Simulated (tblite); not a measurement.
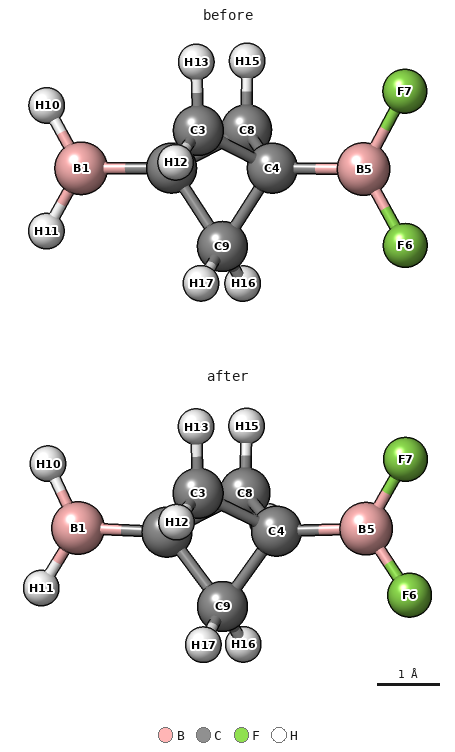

The structure of C₅H₈B₂F₂ before (top) and after (bottom) a relaxation, at one scale.

Style: ball-and-stick. Shown at a tilt.

The calculation used GFN2-xTB geometry optimisation, gas phase (tblite 0.8.0). 

Summarise the run.

Answer. The largest move after the best rigid fit is that of an F atom, 0.20 Å. By element the largest moves are F 0.20 Å, H 0.11 Å, C 0.09 Å, B 0.06 Å. Among the contacts that change: B–F 1.454 → 1.320 Å, C–H 1.120 → 1.088 Å, B–C 1.593 → 1.564 Å, C–C 1.524 → 1.551 Å. Among the angles between lasting bonds that change: C–C–C 69.3° → 76.3°, F–B–F 120.1° → 113.6°, B–C–C 124.7° → 131.2°. After 40 geometry steps the energy has fallen by 101.9 kJ/mol. Cost: 0.36 s on 1 thread of Arm Neoverse N1, on a shared host.
